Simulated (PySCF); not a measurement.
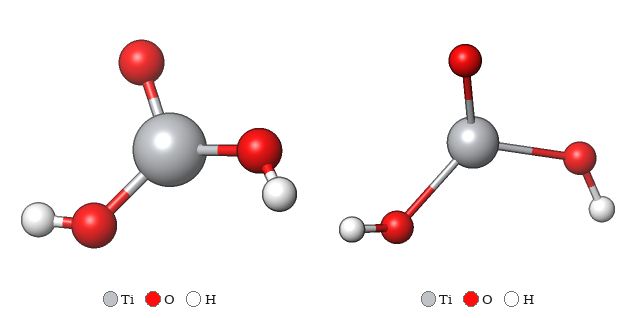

The same structure drawn twice, from different directions.

Charge 0, singlet. Computed geometry: PBE/def2-SVP optimisation.

Description:

The molecule is H2O3Ti. This geometry has C1 symmetry. Coordination, clear cases only: 2 O bent.

More results for the same structure follow; atom numbers are the same in all pictures, views and colours differ.

### Electronic properties

Method: RKS-based PBE, Ti def2-SVP, O def2-SVP, H def2-SVP; non-relativistic; density fitting (PySCF 2.14.0).

**What is the ideal-gas entropy at 298 K (rigid rotor, harmonic)?**

320.7 J/(mol K).

**Estimate the HOMO–LUMO gap.**

3.26 eV.

**Give the harmonic zero-point energy at this level.**

74.6 kJ/mol.

**Give the dipole moment at this level.**

3.21 D.

### Vibrations

Harmonic vibrations computed with RKS-based PBE, Ti def2-SVP, O def2-SVP, H def2-SVP; non-relativistic; density fitting (PySCF 2.14.0) at a stationary point of the same level.

**How many vibrational modes are there, and where do they lie?**

12 modes: 72, 185, 255, 401, 476, 504, 530, 686, 783, 1062, 3756, 3769 cm⁻¹.

### Charges

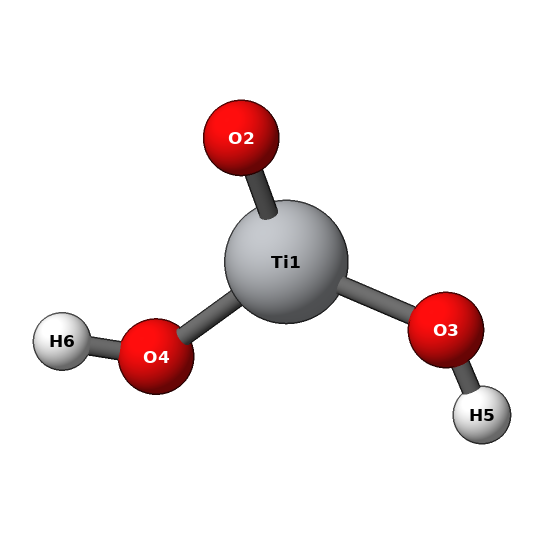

The questions are on Mulliken charges. Properties computed with RKS-based PBE, Ti def2-SVP, O def2-SVP, H def2-SVP; non-relativistic; density fitting (PySCF 2.14.0).

Give the Mulliken charges atom by atom.

```json
{"atom": "Ti1", "value (e)": "0.93"}
{"atom": "O2", "value (e)": "−0.40"}
{"atom": "O3", "value (e)": "−0.45"}
{"atom": "O4", "value (e)": "−0.45"}
{"atom": "H5", "value (e)": "0.18"}
{"atom": "H6", "value (e)": "0.19"}
```

### Bond orders

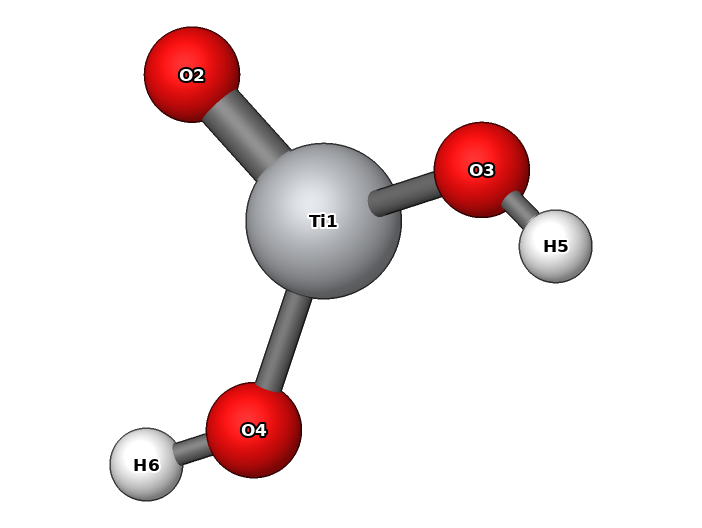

The thickness of each stick grows with its Mayer bond order. Method: PBE/def2-SVP (PySCF 2.14.0).

**Which bond has the highest Mayer bond order?**

Ti1–O2, 2.27, at a length of 1.617 Å.

List the Mayer bond orders of Ti1–O2, Ti1–O3, Ti1–O4, O3–H5, O4–H6.

| bond | Mayer order | length (Å) |
| --- | --- | --- |
| Ti1–O2 | 2.27 | 1.617 |
| Ti1–O3 | 1.15 | 1.838 |
| Ti1–O4 | 1.20 | 1.825 |
| O3–H5 | 0.95 | 0.974 |
| O4–H6 | 0.95 | 0.973 |

Mulliken values depend strongly on the basis set and can even reverse the polarity of a bond. The search tried a few shapes and spins; others may lie lower.

The PySCF run behind this (6 atoms in its input) took 72 s of wall time on 4 threads (processor not recorded).
